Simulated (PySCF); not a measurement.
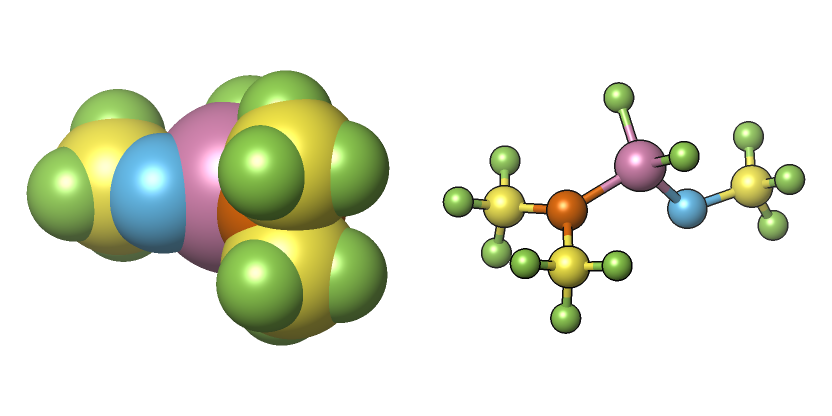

(Drawn from a calculation with PySCF.)

Two views of one molecule. Colours: carbon yellow, oxygen blue, silicon pink, nitrogen orange, hydrogen green.

### Which formula does it have?

C₃H₁₁NOSi, 17 atoms: 3 carbon, 11 hydrogen, 1 nitrogen, 1 oxygen and 1 silicon.

### Count the bonded pairs by element.

9 C–H, 2 C–N, 2 Si–H, 1 C–O, 1 O–Si, 1 N–Si.

### What is its SMILES?

CO[SiH2]N(C)C

Run time: the PBE0-D3(BJ)/def2-SVP geometry optimisation behind this (17 atoms in its input) took 3 min of wall time on one thread (processor not recorded).
